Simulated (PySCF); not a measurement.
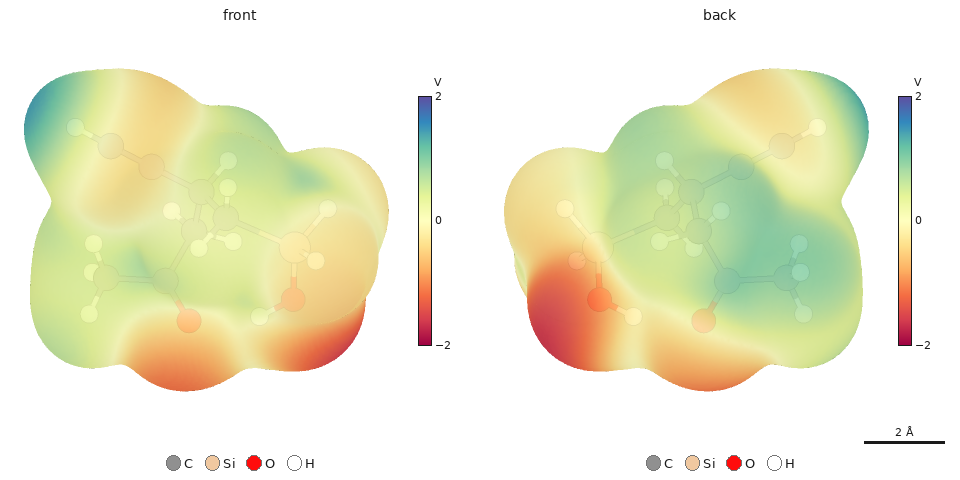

*C7H12O2Si. The molecular electrostatic potential painted on the density surface at 0.001 e/bohr³, seen from the front and from behind; red is negative and blue positive.*

Geometry: GFN2-xTB.

These are results of PySCF, PBE0/pcSseg-1, SCF density, gas phase, non-relativistic, not measurements.

```xyz
22

C     1.9378    2.4436   -0.3229
C     1.1300    1.6721    0.1099
C     0.1187    0.7639    0.6192
C    -1.1905    0.9536   -0.1559
Si   -2.6711   -0.0668    0.4975
O    -2.4831   -1.6450    0.2244
C     0.6361   -0.6981    0.6070
C     0.6965   -1.2706   -0.7860
C     1.9454   -0.9693   -1.5570
O    -0.2095   -1.9269   -1.2555
H     2.6470    3.1235   -0.6913
H    -0.0576    1.0285    1.6695
H    -1.4439    2.0141   -0.1172
H    -1.0189    0.7227   -1.2097
H    -3.8710    0.4264   -0.1782
H    -2.7447    0.0934    1.9520
H    -1.7920   -1.9533   -0.3854
H    -0.0449   -1.3009    1.2087
H     1.6308   -0.7152    1.0561
H     1.8593   -1.3338   -2.5774
H     2.1211    0.1057   -1.5495
H     2.7940   -1.4483   -1.0722
```

**Describe the electrostatic potential map.**

The most negative region (about −1.6 V) lies over O6, the most positive (about +1.4 V) over H11. O6 is a likely acceptor of a hydrogen bond.

Cost: the PBE0/pcSseg-1 NMR shielding run behind this (22 atoms in its input) took 3.4 min on one thread of Intel Xeon at 2.5 GHz, with a peak memory of 1.1 GiB. The host was shared, so the time is rough.
